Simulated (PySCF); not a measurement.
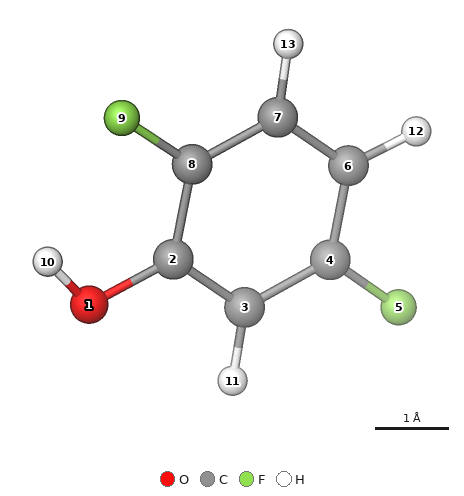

Figure 1. The structure as given in the input (ball-and-stick view, seen at a tilt; atoms are numbered from 1 in the order of the input).

## NMR shielding calculation, with input and output: C6H4F2O

C6H4F2O (2,5-difluorophenol), SMILES Oc1cc(F)ccc1F, computed with GIAO KT2/pcSseg-1 NMR shielding, non-relativistic, gas phase (PySCF 2.14.0).

The run did not end well. The geometry comes from this level: GFN2-xTB.

**Output**
```
final grid: 123152 points
cycle   1  E = -513.5374563806  dE =  1.592e+00  |g| = 9.894e-01  |ddm| = 3.726e+00
SCF not converged, last energy = -513.5374563806
```

This output came from the following input.

**Input file**
```
{"job": {"kind": "nmr", "xc": "KT2", "basis": "pcSseg-1", "pop": true, "scf": {"max_cycle": 1}}, "charge": 0, "multiplicity": 1}
O      2.434708    -0.471019    -0.268647
C      1.122814    -0.185351    -0.139066
C      0.629568     1.030289    -0.598564
C     -0.717566     1.305178    -0.457591
F     -1.180072     2.486391    -0.906865
C     -1.605534     0.418058     0.124810
C     -1.120557    -0.794027     0.584476
C      0.221828    -1.075835     0.447948
F      0.715846    -2.261995     0.894367
H      2.615849    -1.347669     0.098896
H      1.295794     1.741760    -1.056705
H     -2.647580     0.675024     0.213228
H     -1.769489    -1.520318     1.045986
```

The first line tells a small driver script what to run in PySCF; the rest is the geometry in Å.

Launch command:
```bash
OMP_NUM_THREADS=1 python <driver script> task.json out
```

**What the run reported**

| quantity | value |
| --- | --- |
| outcome | not converged |
| total energy | −513.537456 hartree |
| HOMO | −7.28 eV |
| LUMO | −2.82 eV |
| dipole moment | 2.39 D |
| hardware | 1 CPU thread, shared host |
| wall time | 3.3 s |
| peak memory | 0.61 GiB |

Some settings of this run were drawn to be unusual or wrong. The run did not converge. At least one of its steps failed, so the values that rest on that step are not results.

Hardware: one thread of AMD EPYC 9R14. The machine was shared with other jobs.
